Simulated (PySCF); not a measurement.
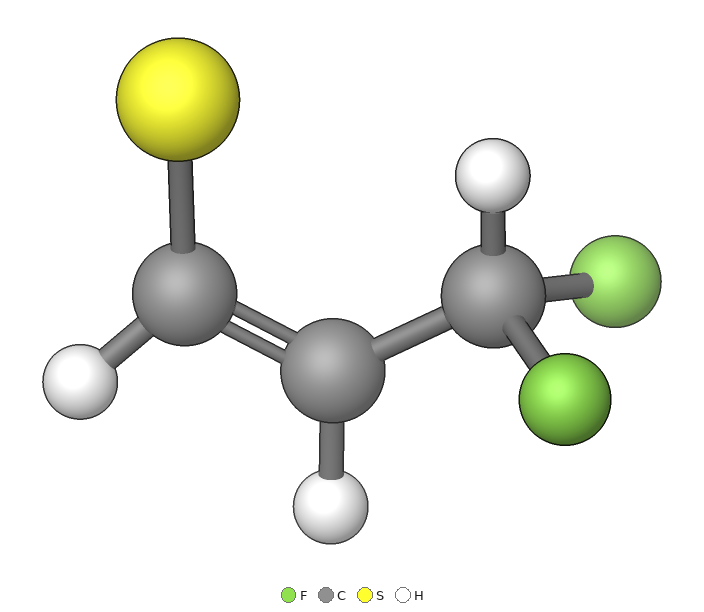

State: charge −1, singlet. Geometry: a frame of a GFN2-xTB molecular-dynamics simulation, not a minimum. Level of theory: PBE0/def2-SVPD, gas phase (PySCF 2.14.0).

Q: What is the HOMO energy (Kohn–Sham orbital)?

A: −0.87 eV.

Q: What is the mean static polarisability?

A: 79.5 bohr³.

The TDDFT PBE0/def2-SVPD run behind this (9 atoms in its input) took 30 s of wall time on one thread (processor not recorded).
